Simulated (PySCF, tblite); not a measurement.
# C₆H₁₁As: geometry, infrared bands and NMR shifts

What infrared bands and NMR shifts should C₆H₁₁As (`C=C[C@@H]1CC[AsH]C1`) show?

Programs: tblite 0.8.0 and PySCF 2.14.0, with density-fitted response routines of our own. Each step states its level of theory. These are calculated values for one molecule in the gas phase, unless marked as measured. Atoms count from 0, in the outputs and in this text.

### Step 1. The starting structure

18 atoms, charge 0, multiplicity 1; geometry from: force field or distance geometry start.

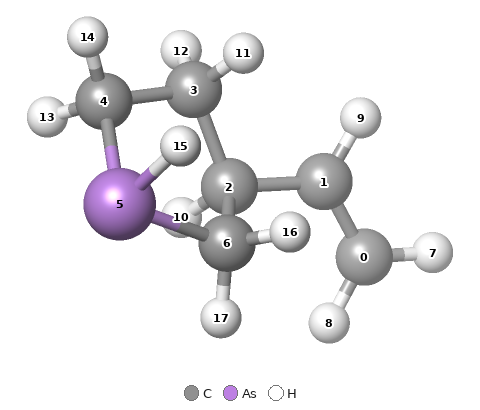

The starting geometry (carbon grey, arsenic purple, hydrogen white), atoms numbered.

### Step 2. Geometry optimisation with GFN2-xTB

Job settings and geometry (Å):

```
{"job": {"kind": "relax", "xc": "GFN2-xTB", "basis": "xTB"}, "charge": 0, "multiplicity": 1}
C      2.719000    -0.446400     0.495700
C      1.711800    -0.007500    -0.295500
C      0.289200    -0.393000    -0.009800
C     -0.640700     0.058200    -1.161900
C     -2.078300    -0.183500    -0.707700
As    -2.205000     0.329000     1.175800
C     -0.233600     0.247100     1.278400
H      3.742300    -0.163400     0.278000
H      2.514900    -1.075300     1.360100
H      1.957600     0.601800    -1.143300
H      0.209500    -1.499500     0.074500
H     -0.499800     1.131000    -1.362900
H     -0.428100    -0.525000    -2.068500
H     -2.327300    -1.259700    -0.813600
H     -2.784300     0.427600    -1.327000
H     -2.182100     1.853300     0.830400
H      0.157400     1.281300     1.405500
H      0.068600    -0.369700     2.160300
```

Started as:

```bash
$ OMP_NUM_THREADS=1 python probes_run.py task.json out
```

One launch serves the whole session: the jobs run in the order shown.

Output:

```text
step      E/eV     max force
  0    -565.36180    2.473
  1    -565.44000    1.900
  2    -565.48248    0.343
  3    -565.49477    0.242
  4    -565.50300    0.167
  5    -565.50618    0.145
  6    -565.51051    0.146
  7    -565.51301    0.141
  8    -565.51515    0.103
  9    -565.51655    0.115
 10    -565.51778    0.084
 11    -565.51874    0.070
 12    -565.51960    0.067
 13    -565.52048    0.084
 14    -565.52144    0.103
 15    -565.52231    0.096
 16    -565.52299    0.077
 17    -565.52348    0.059
 18    -565.52390    0.054
 19    -565.52430    0.060
 20    -565.52472    0.072
 21    -565.52520    0.080
 22    -565.52578    0.072
 23    -565.52634    0.060
 24    -565.52678    0.046
 25    -565.52714    0.050
 26    -565.52751    0.058
 27    -565.52795    0.066
 28    -565.52843    0.069
 29    -565.52894    0.054
 30    -565.52956    0.069
 31    -565.53038    0.085
 32    -565.53136    0.087
 33    -565.53222    0.069
 34    -565.53285    0.061
 35    -565.53340    0.060
 36    -565.53398    0.070
 37    -565.53461    0.062
 38    -565.53524    0.057
 39    -565.53591    0.068
 40    -565.53675    0.074
 41    -565.53783    0.087
 42    -565.53900    0.093
 43    -565.54006    0.091
 44    -565.54104    0.087
 45    -565.54212    0.084
 46    -565.54336    0.091
 47    -565.54441    0.116
 48    -565.54439    0.187
 49    -565.54613    0.097
 50    -565.54720    0.088
 51    -565.54958    0.113
 52    -565.55162    0.127
 53    -565.55382    0.131
 54    -565.55552    0.104
 55    -565.55625    0.173
 56    -565.55857    0.098
 57    -565.56067    0.077
 58    -565.56491    0.102
 59    -565.56610    0.107
 60    -565.56733    0.093
 61    -565.56929    0.084
 62    -565.57083    0.077
 63    -565.57211    0.087
 64    -565.57316    0.072
 65    -565.57400    0.072
 66    -565.57472    0.070
 67    -565.57545    0.085
 68    -565.57630    0.071
 69    -565.57709    0.062
 70    -565.57754    0.063
 71    -565.57790    0.051
 72    -565.57825    0.065
 73    -565.57871    0.061
 74    -565.57916    0.044
 75    -565.57954    0.044
 76    -565.57989    0.047
 77    -565.58031    0.053
 78    -565.58086    0.066
 79    -565.58149    0.049
 80    -565.58202    0.057
 81    -565.58239    0.079
 82    -565.58275    0.057
 83    -565.58308    0.054
 84    -565.58338    0.041
 85    -565.58357    0.030
 86    -565.58370    0.021
 87    -565.58379    0.022
 88    -565.58387    0.022
 89    -565.58394    0.018
 90    -565.58400    0.015
 91    -565.58405    0.013
 92    -565.58409    0.013
 93    -565.58413    0.015
 94    -565.58417    0.013
 95    -565.58420    0.013
 96    -565.58421    0.011
 97    -565.58423    0.011
 98    -565.58424    0.009
```

Along the way: (not every step is listed)

| step | energy from step 0 (eV) | largest force (eV/Å) |
| --- | --- | --- |
| 0 | 0.0000 | 2.4733 |
| 1 | -0.0782 | 1.9004 |
| 2 | -0.1207 | 0.3427 |
| 3 | -0.1330 | 0.2424 |
| 4 | -0.1412 | 0.1665 |
| 5 | -0.1444 | 0.1454 |
| 6 | -0.1487 | 0.1464 |
| 7 | -0.1512 | 0.1413 |
| 8 | -0.1533 | 0.1032 |
| 16 | -0.1612 | 0.0768 |
| 24 | -0.1650 | 0.0457 |
| 32 | -0.1696 | 0.0869 |
| 40 | -0.1749 | 0.0744 |
| 48 | -0.1826 | 0.1870 |
| 56 | -0.1968 | 0.0980 |
| 64 | -0.2114 | 0.0720 |
| 72 | -0.2165 | 0.0649 |
| 80 | -0.2202 | 0.0566 |
| 88 | -0.2221 | 0.0220 |
| 93 | -0.2223 | 0.0145 |
| 94 | -0.2224 | 0.0129 |
| 95 | -0.2224 | 0.0130 |
| 96 | -0.2224 | 0.0107 |
| 97 | -0.2224 | 0.0106 |
| 98 | -0.2224 | 0.0095 |

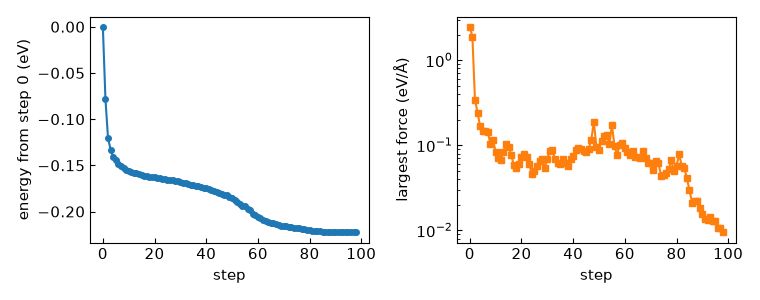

Energy and largest force along the relaxation.

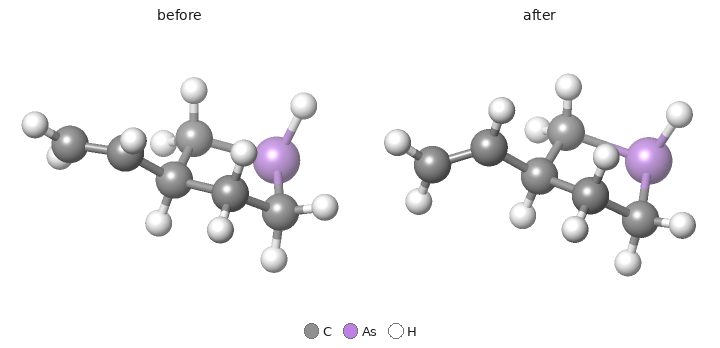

Before and after, at one scale.

Close pairs (by a distance rule), those that changed most:

| bond | before (Å) | after (Å) | change (Å) |
| --- | --- | --- | --- |
| As5–H15 | 1.563 | 1.514 | -0.049 |
| C0–C1 | 1.354 | 1.320 | -0.034 |
| C4–As5 | 1.956 | 1.986 | +0.030 |
| C4–H14 | 1.120 | 1.092 | -0.029 |
| C6–H17 | 1.118 | 1.093 | -0.025 |
| As5–C6 | 1.976 | 1.997 | +0.021 |
| C6–H16 | 1.113 | 1.093 | -0.020 |
| C2–C3 | 1.548 | 1.530 | -0.018 |

The final coordinates are the input of the step that follows.

### Step 3. Vibrational analysis with GFN2-xTB

Job settings and geometry (Å):

```
{"job": {"kind": "ir", "xc": "GFN2-xTB", "basis": "xTB"}, "charge": 0, "multiplicity": 1}
C      2.734386    -0.729905     0.146578
C      1.714986     0.088168    -0.036824
C      0.280806    -0.285491     0.156772
C     -0.567584     0.023263    -1.078464
C     -2.010284    -0.302167    -0.721121
As    -2.314222     0.466872     1.084894
C     -0.332596     0.486238     1.332225
H      3.754471    -0.415082     0.005010
H      2.591101    -1.755132     0.448215
H      1.885281     1.115032    -0.338228
H      0.212502    -1.360304     0.362487
H     -0.473319     1.086380    -1.317538
H     -0.222367    -0.551499    -1.941396
H     -2.149347    -1.386765    -0.669557
H     -2.717667     0.086844    -1.456123
H     -2.379374     1.889451     0.569421
H      0.025484     1.518564     1.339565
H     -0.041017     0.031851     2.282432
```

Output:

```text
mode    cm-1     km/mol
  1      63.4      0.16
  2      78.0      0.97
  3     190.7      0.54
  4     255.0      0.85
  5     300.8      5.33
  6     338.5      0.81
  7     443.5      6.78
  8     507.2      4.33
  9     561.3     32.09
 10     603.7     28.69
 11     667.7     16.80
 12     677.6     10.11
 13     710.7      5.55
 14     811.1     22.59
 15     845.0     58.56
 16     889.4      6.52
 17     895.9     11.38
 18     951.1      6.96
 19     996.2      2.44
 20    1018.4      0.14
 21    1023.5     13.48
 22    1059.2      8.59
 23    1089.6      5.18
 24    1107.4      5.67
 25    1156.7      1.94
 26    1194.8      3.83
 27    1201.7      0.95
 28    1249.9      3.45
 29    1262.7      1.08
 30    1297.4      1.31
 31    1308.5      2.89
 32    1333.1      1.62
 33    1422.3      3.10
 34    1456.5      0.12
 35    1463.4      0.49
 36    1488.6      1.37
 37    1715.1     14.50
 38    1848.7    802.36
 39    2914.3     11.84
 40    2924.1     46.66
 41    2938.0     35.33
 42    2949.6    105.38
 43    2955.0     36.63
 44    2957.5     48.29
 45    2966.3     68.94
 46    3040.7     45.76
 47    3095.0     26.24
 48    3120.7     59.45
```

Which atoms move in the most intense modes:

| cm⁻¹ | km/mol | atoms |
| --- | --- | --- |
| 845 | 58.6 | H15 28 %, C6 18 %, H17 12 %, H16 11 % |
| 1849 | 802.4 | H15 99 % |
| 2924 | 46.7 | H13 78 % |
| 2950 | 105.4 | H11 64 % |
| 2958 | 48.3 | H14 63 %, H12 22 % |
| 2966 | 68.9 | H12 58 %, H11 18 %, H14 17 % |
| 3041 | 45.8 | H9 91 % |
| 3121 | 59.5 | H7 66 %, H8 23 % |

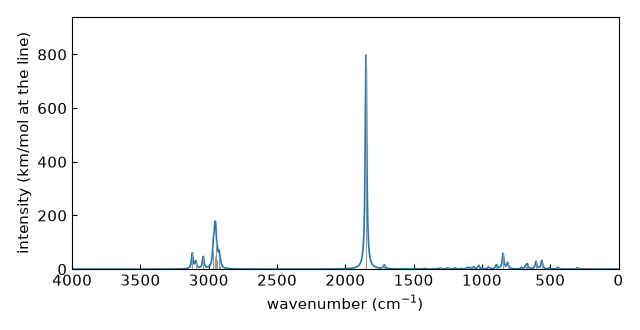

The infrared spectrum from these modes, unscaled. Lines are broadened to a width of 14 cm⁻¹ (Lorentzian).

### Step 4. Nuclear shieldings: PBE0/pcSseg-1

Settings changed since step 3:

```diff
@@ -1,2 +1,2 @@
-{"job": {"kind": "ir", "xc": "GFN2-xTB", "basis": "xTB"}, "charge": 0, "multiplicity": 1}
+{"job": {"kind": "nmr", "xc": "PBE0", "basis": "pcSseg-1"}, "charge": 0, "multiplicity": 1}
 C      2.734386    -0.729905     0.146578
```

Method: GIAO PBE0/pcSseg-1 NMR shielding, non-relativistic, gas phase.

Output:

```text
coarse grid: 65608 points
cycle   1  E = -2470.2248556748  dE = -9.298e-02  |g| = 7.751e-01  |ddm| = 3.890e+00
cycle   2  E = -2470.2076823909  dE =  1.717e-02  |g| = 6.828e-01  |ddm| = 8.601e-01
cycle   3  E = -2470.2769846531  dE = -6.930e-02  |g| = 1.495e-01  |ddm| = 6.324e-01
cycle   4  E = -2470.2821958211  dE = -5.211e-03  |g| = 4.814e-02  |ddm| = 1.906e-01
cycle   5  E = -2470.2827480472  dE = -5.522e-04  |g| = 1.221e-02  |ddm| = 4.688e-02
cycle   6  E = -2470.2827855177  dE = -3.747e-05  |g| = 3.513e-03  |ddm| = 1.295e-02
cycle   7  E = -2470.2827883982  dE = -2.881e-06  |g| = 8.454e-04  |ddm| = 3.792e-03
final grid: 139416 points
cycle   8  E = -2470.2827794682  dE =  5.953e-08  |g| = 1.161e-03  |ddm| = 3.406e-03
cycle   9  E = -2470.2827790365  dE =  4.317e-07  |g| = 1.789e-03  |ddm| = 3.168e-03
cycle  10  E = -2470.2827798147  dE = -7.782e-07  |g| = 2.092e-04  |ddm| = 1.765e-03
cycle  11  E = -2470.2827798265  dE = -1.184e-08  |g| = 3.130e-05  |ddm| = 2.267e-04
cycle  12  E = -2470.2827798267  dE = -1.655e-10  |g| = 2.804e-06  |ddm| = 2.672e-05
converged SCF energy = -2470.2827798267

GIAO shielding tensors (ppm)
atom      isotropic    diamagn.    paramagn.     s11        s22        s33       span
  0 C       66.644     253.030    -186.387    -45.107     87.113    157.925    203.031
  1 C       34.773     254.233    -219.460    -86.840     49.736    141.423    228.263
  2 C      131.593     247.116    -115.524    108.146    127.712    158.920     50.774
  3 C      141.751     247.786    -106.035    115.244    154.838    155.171     39.928
  4 C      158.956     248.216     -89.260    133.493    163.021    180.354     46.862
  5 As    1488.355    2873.400   -1385.044   1218.415   1590.968   1655.682    437.267
  6 C      158.048     247.234     -89.186    121.570    163.425    189.149     67.579
  7 H       26.479      28.477      -1.998     23.233     25.194     31.010      7.777
  8 H       26.294      31.546      -5.252     22.445     25.288     31.150      8.705
  9 H       25.679      31.663      -5.985     22.482     24.728     29.827      7.345
 10 H       29.677      33.988      -4.310     26.484     27.067     35.482      8.998
 11 H       30.359      32.230      -1.871     26.283     28.642     36.153      9.870
 12 H       29.525      31.138      -1.613     24.217     27.854     36.505     12.289
 13 H       30.170      30.087       0.082     24.653     27.681     38.175     13.523
 14 H       29.652      29.228       0.424     24.230     26.731     37.995     13.765
 15 H       28.114      29.446      -1.333     22.069     23.375     38.897     16.828
 16 H       29.992      30.988      -0.996     24.432     28.667     36.878     12.446
 17 H       29.936      30.355      -0.419     24.199     28.576     37.033     12.834
```

Wall time 60 s (1 thread of Arm Neoverse N1, shared host); peak memory 1 GiB.

The references, computed at this level on geometries of the same kind, shield at (ppm): 1H TMS 31.72, 13C TMS 186.9, 75As AsH3 1989. Their shielding less the atom's gives the shift. The references are single molecules in the gas phase. Shifts against hydride references such as AlH4− lie on their own scale.

| atoms | environment | σ (ppm) | δ (ppm) |
| --- | --- | --- | --- |
| C1 | alkene CH | 34.8 | 152.2 |
| C0 | terminal =CH2 carbon | 66.6 | 120.3 |
| C2 | allylic sp3 CH | 131.6 | 55.3 |
| C3 | sp3 CH2 in a ring | 141.8 | 45.2 |
| C6 | sp3 CH2 bonded to As | 158.0 | 28.9 |
| C4 | sp3 CH2 bonded to As | 159.0 | 28.0 |
| H9 | hydrogen on an alkene CH | 25.68 | 6.04 |
| H8 | hydrogen on a terminal =CH2 carbon | 26.29 | 5.42 |
| H7 | hydrogen on a terminal =CH2 carbon | 26.48 | 5.24 |
| H15 | hydrogen on an arsenic bonded to 2 C, in a 5-membered ring | 28.11 | 3.60 |
| H12 | hydrogen on an sp3 CH2 in a ring | 29.53 | 2.19 |
| H14 | hydrogen on an sp3 CH2 bonded to As | 29.65 | 2.06 |
| H10 | hydrogen on an allylic sp3 CH | 29.68 | 2.04 |
| H17 | hydrogen on an sp3 CH2 bonded to As | 29.94 | 1.78 |
| H16 | hydrogen on an sp3 CH2 bonded to As | 29.99 | 1.72 |
| H13 | hydrogen on an sp3 CH2 bonded to As | 30.17 | 1.55 |
| H11 | hydrogen on an sp3 CH2 in a ring | 30.36 | 1.36 |
| As5 | arsenic bonded to 2 C, H, in a 5-membered ring | 1488 | 500 |

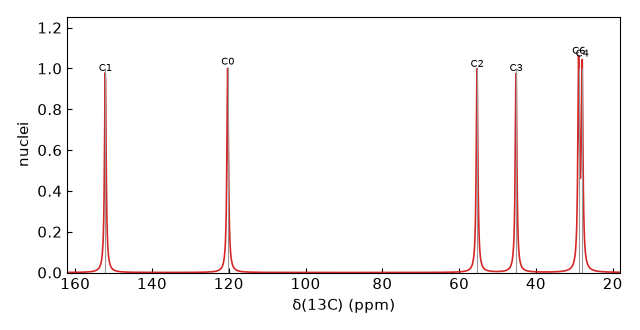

13C lines at the computed shifts, without couplings. Lines are broadened to a width of 0.50 ppm (Lorentzian).

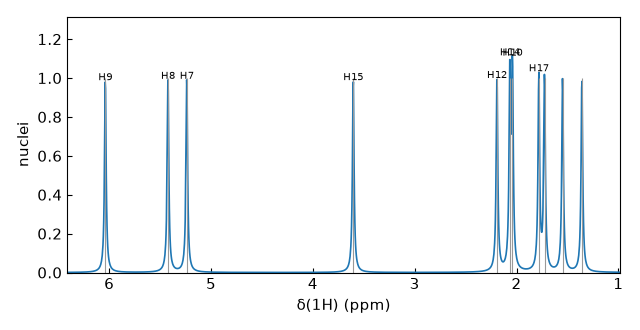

1H lines at the computed shifts, without couplings. Lines are broadened to a width of 0.02 ppm (Lorentzian).

Charges from the same density, by scheme (e):

| atoms | Mulliken | IAO | Hirshfeld | ESP fit |
| --- | --- | --- | --- | --- |
| C0 | -0.13 | -0.33 | -0.11 | -0.40 |
| C1 | -0.14 | -0.13 | -0.04 | -0.36 |
| C2 | -0.33 | -0.10 | -0.03 | 0.30 |
| C3 | -0.13 | -0.25 | -0.08 | -0.34 |
| C4 | -0.35 | -0.43 | -0.12 | -0.04 |
| As5 | 0.09 | 0.32 | 0.15 | -0.27 |
| C6 | -0.28 | -0.43 | -0.12 | 0.14 |

IAO charges:

C0 -0.33; C1 -0.13; C2 -0.10; C3 -0.25; C4 -0.43; As5 0.32; C6 -0.43; H7 0.15; H8 0.14; H9 0.14; H10 0.13; H11 0.13; H12 0.14; H13 0.14; H14 0.15; H15 -0.05; H16 0.14; H17 0.15

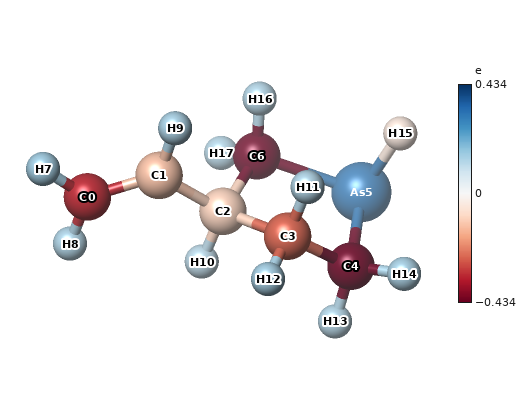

IAO charges, as colours on the atoms.

Mayer bond orders: C0–C1 1.99, C1–C2 1.00, C2–C3 0.98, C3–C4 1.01, C4–As5 1.01, As5–C6 1.00, C6–C2 0.97.

Ring of atoms C2, C3, C4, As5, C6: NICS(0) -6.5, NICS(1) -4.4, NICS(1)zz -2.9 ppm (means of both faces).

### Step 5. Outcome

| quantity | value |
| --- | --- |
| strongest single infrared mode (GFN2-xTB) | 1849 cm⁻¹, 802 km/mol |
| zero-point energy (GFN2-xTB) | 93.4 kcal/mol |
| 13C shifts against TMS (PBE0/pcSseg-1) | 152.2, 120.3, 55.3, 45.2, 28.9, 28.0 ppm |
| 1H shifts against TMS (PBE0/pcSseg-1) | 6.04, 5.42, 5.24, 3.60, 2.19, 2.06, 2.04, 1.78, 1.72, 1.55, 1.36 ppm |
| 75As shifts against AsH3 (PBE0/pcSseg-1) | 500 ppm |

In words: Over 98 steps the energy fell by 0.222 eV; of the close pairs, As5–H15 changed most, 1.563 to 1.514 Å. No mode is imaginary among the 48: a minimum at this level. The strongest single mode, at 1849 cm⁻¹, moves mainly H15. Unscaled tight-binding wavenumbers are off by several per cent, some by more. Its intensities can rank the bands wrongly. The most deshielded carbon is C1 (alkene CH), at 152.2 ppm: as expected for a trigonal carbon in a double bond. H9 (hydrogen on an alkene CH) lies farthest downfield among hydrogen, at 6.04 ppm; a vinylic proton, deshielded by the sp2 carbon and the C=C anisotropy. At PBE0/pcSseg-1: The largest span, 437 ppm, is at As5, where the paramagnetic term is -1385 ppm. Spin-orbit coupling is left out, which matters for shieldings and couplings at and beside the heavy atoms.
